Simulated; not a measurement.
**Single-point calculation, with input and output: Al3InAs4**

- system: Al3InAs4 (I-42m, 8 atoms in the cell)
- method: DFT, r2SCAN, plane waves, PAW

The structure was built on a prototype by a generator; it need not be a known phase. The run did not end well. The geometry comes from this level: r2SCAN. Figures and captions count atoms from 1; the log counts them from 0 in places.

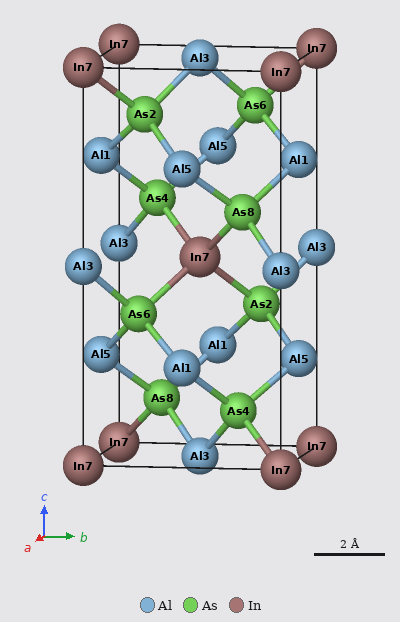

The input geometry (ball-and-stick view of the cell 2 times as large as that of the calculation, set on its symmetry axes, seen slightly off an axis; atoms are numbered from 1 in the order of the input). An atom can appear more than once, as a periodic image. Near neighbours in the periodic cell (some may lie outside the picture): Al has 4 As at 2.45 to 2.47 Å; As has 3 Al at 2.45 to 2.47 Å and 1 In at 2.63 Å; In has 4 As at 2.63 Å.

## The input
```yaml
crystal:
  lattice:
    - [-2.8907117544, 2.8907117544, 5.7715587761]
    - [2.8907117544, -2.8907117544, 5.7715587761]
    - [2.8907117544, 2.8907117544, -5.7715587761]
  atoms:
    - { symbol: Al, position: [0.75, 0.25, 0.5] }
    - { symbol: As, position: [0.1327466508, 0.6064887667, 0.0] }
    - { symbol: Al, position: [0.5, 0.5, 0.0] }
    - { symbol: As, position: [0.8672533492, 0.8672533492, 0.473742116] }
    - { symbol: Al, position: [0.25, 0.75, 0.5] }
    - { symbol: As, position: [0.6064887667, 0.1327466508, 0.0] }
    - { symbol: In, position: [0.0, 0.0, 0.0] }
    - { symbol: As, position: [0.3935112333, 0.3935112333, 0.526257884] }
kpoints:
  mp_grid: { grid: [6, 6, 6] }
hamiltonian:
  xc: r2scan
scf:
  occupations: { method: fixed }
dielectric: {}
```

Run on 4 threads of Arm Neoverse V2, 24 GiB of memory available, shared host.

Command:
```bash
dft run input.yaml --threads 4 --pin off --max-ram 6451MiB --backend cpu --events-out ev --progress --plain --runs-dir out
```

## Output
```
Engine: dft, aarch64-unknown-linux-gnu
Pseudopotentials: kind: paw
Pseudopotential: Al, paw, valence charge 3, recommended cutoff 500 eV (meta_gga), Al.paw
Pseudopotential: As, paw, valence charge 15, recommended cutoff 500 eV (meta_gga), As.paw
Pseudopotential: In, paw, valence charge 13, recommended cutoff 500 eV (meta_gga), In.paw
Functional definition: r2SCAN
  parameter k0 = 0.174
  parameter k1 = 0.065
  parameter a1 = 4.9479
  exchange = r2scan_x(k0 = k0, k1 = k1, a1 = a1)
  correlation = r2scan_c
Crystal: 8 atoms, lattice volume = 192.914 Å³
Basis set: ecut = 500 eV, 4909 PW (Γ), exchange–correlation on 216×216×216 points (64 copies of the dense FFT grid, shifted against one another)
Bands: 50, of which v1, the nominal top of the filled ones, is band 41 counted from 1 (40 counted from 0)
Symmetry: 8 space group operations
k-points: 112 of 216 (irreducible under 1 space group operation, time reversal used)
Non-local potential: Al, projectors of the file, l = 0: 2, l = 1: 2, l = 2: 1
Non-local potential: As, projectors of the file, l = 0: 2, l = 1: 2, l = 2: 3, l = 3: 1
Non-local potential: In, projectors of the file, l = 0: 2, l = 1: 2, l = 2: 2, l = 3: 2
PAW form: soft (Blöchl's): semilocal exchange-correlation on the pseudo side does not see the compensation charge
PAW frozen core: Al, regenerated for the run's functional (the file was generated under x = pbe(κ = 0.804, μ = 0.2195149727645171), c = pbe(β = 0.06672455060314922))
PAW frozen core: As, regenerated for the run's functional (the file was generated under x = pbe(κ = 0.804, μ = 0.2195149727645171), c = pbe(β = 0.06672455060314922))
PAW frozen core: In, regenerated for the run's functional (the file was generated under x = pbe(κ = 0.804, μ = 0.2195149727645171), c = pbe(β = 0.06672455060314922))
PAW one-centre angular grid: Al, 302 points (default); XC on 160 Gauss nodes
PAW one-centre angular grid: As, 590 points (default); XC on 160 Gauss nodes
PAW one-centre angular grid: In, 590 points (default); XC on 289 of its mesh's 2783 points in the sphere
Initial density: superposition of atomic densities (neutral atoms: chi_scale 0, normalization atom), corrected by the library's trained network
Initial wavefunctions: pseudopotential atomic-orbital guess
Functional: x = r2scan, c = r2scan; τ floored in thin density (d = 2e-4 eV/Å³)
SCF iter   1: F=—  HF=-26695.809503 eV  |F-HF|=—  |Δ(HF+E_count)|=         —  Δρ=4.17e-3  dr2=4.20e-2  dr2_τ=3.40e-2  ethr=1.77e-3  ⟨swp⟩=5.1  Hψ=19026  notcnv=0  defer=752
preconditioner: auto → Resta (q_TF=auto, 2.366 Å⁻¹)  ε∞=3.3  [insulator: Δε(μ)=1.861 eV  Ē_g=11.348 eV  n_scr=36 (ndim 8)  ℏωp=17.3 eV  f_vac=0.021  ε∞_Penn≈3.3]
SCF iter   2: F=—  HF=-26695.877255 eV  |F-HF|=—  |Δ(HF+E_count)|=   6.78e-2  Δρ=2.16e-3  dr2=1.18e-2  dr2_τ=1.32e-4  ethr=5.12e-5  ⟨swp⟩=3.0  Hψ=11548  notcnv=0  defer=783
SCF iter   3: F=—  HF=-26695.875502 eV  |F-HF|=—  |Δ(HF+E_count)|=   1.75e-3  Δρ=9.26e-4  dr2=2.25e-3  dr2_τ=2.63e-5  ethr=1.43e-5  ⟨swp⟩=2.8  Hψ=9191  notcnv=0  defer=783
SCF iter   4: F=—  HF=-26695.875291 eV  |F-HF|=—  |Δ(HF+E_count)|=   2.12e-4  Δρ=2.28e-4  dr2=9.44e-5  dr2_τ=2.32e-6  ethr=2.75e-6  ⟨swp⟩=2.0  Hψ=7201  notcnv=0  defer=783
SCF iter   5: F=—  HF=-26695.875315 eV  |F-HF|=—  |Δ(HF+E_count)|=   2.47e-5  Δρ=6.46e-5  dr2=1.07e-5  dr2_τ=1.80e-7  ethr=1.15e-7  ⟨swp⟩=2.0  Hψ=6594  notcnv=0  defer=722
SCF iter   6: F=—  HF=-26695.875318 eV  |F-HF|=—  |Δ(HF+E_count)|=   2.50e-6  Δρ=1.26e-5  dr2=3.83e-7  dr2_τ=4.89e-9  ethr=1.30e-8  ⟨swp⟩=2.0  Hψ=7551  notcnv=0  defer=432
SCF iter   7: F=—  HF=-26695.875346 eV  |F-HF|=—  |Δ(HF+E_count)|=   2.79e-5  Δρ=2.66e-6  dr2=1.76e-8  dr2_τ=2.41e-10  ethr=4.66e-10  ⟨swp⟩=2.0  Hψ=9805  notcnv=0  defer=411
SCF iter   8: F=—  HF=-26695.875346 eV  |F-HF|=—  |Δ(HF+E_count)|=   2.28e-9  Δρ=7.12e-7  dr2=1.39e-9  dr2_τ=1.39e-11  ethr=2.15e-11  ⟨swp⟩=2.0  Hψ=9791  notcnv=0  defer=410
SCF iter   9: F=-26695.875346 eV  HF=-26695.875346 eV  |F-HF|=0.00e0  |Δ(HF+E_count)|=  2.66e-10  Δρ=1.30e-7  dr2=4.91e-11  dr2_τ=6.62e-13  ethr=1.00e-12  ⟨swp⟩=9.5  Hψ=26452  notcnv=0
SCF 1 converged in 9 iterations: F = -26695.875346 eV  dr2 = 4.91e-11
  greatest PAW one-centre occupation: 0.999 electrons in one spin orbital (limit 2), on the As atom at site 7 (counted from 0), in its partial waves of l = 2
```

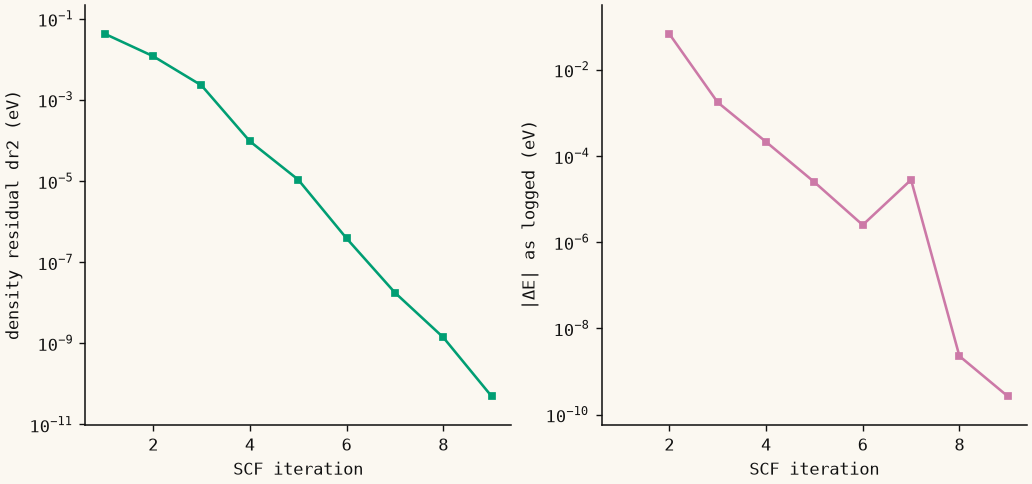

Convergence of the self-consistent field: density residual dr2 and size of the energy change against the SCF iteration. The run ended after 9 iterations.

```
NSCF: frozen V_eff on 4 k-points
DFPT response loops at Γ: preconditioner auto → Resta (q_TF=auto, 2.366 Å⁻¹)  ε∞=5.6 (no band partly filled); β = 1.00, the filter's whole step (`scf.mixing.beta` (0.50) is not read by the response loops at its default; to damp them type it under 1.00, their step now; it binds the ground state too); Broyden in place of MSR1
```

## Outcome

| quantity | value |
| --- | --- |
| outcome | stopped at the time limit |
| space group (tolerance 0.01 Å) | I-42m (121) |
| wall time | 4.6 min (CPU time 18 min) |
| peak memory | 5.9 GiB |

## What went wrong

The run was cut off by its time limit, so the output is incomplete.
